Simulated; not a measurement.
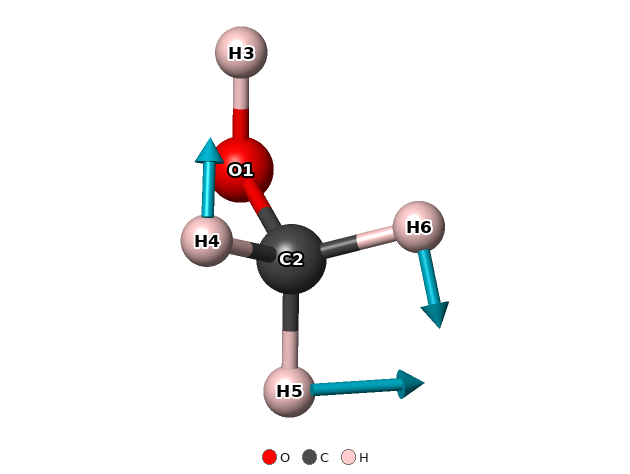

The arrows show one normal mode. Harmonic vibrations computed with RKS PBE0-D4/def2-TZVP at a stationary point of the same level.

Q: Describe the motion.

A: Mostly H–C–H bending.

Q: Estimate its harmonic wavenumber.

A: 1490 cm⁻¹; it is mode 7 of 12 counted from the lowest.

Cost: the PBE0-D4/def2-TZVP vibrational analysis behind this (6 atoms in its input) needed 27 s (wall time) on 4 threads of Intel Xeon at 2.5 GHz. The host was shared with other jobs. The program was a development build.
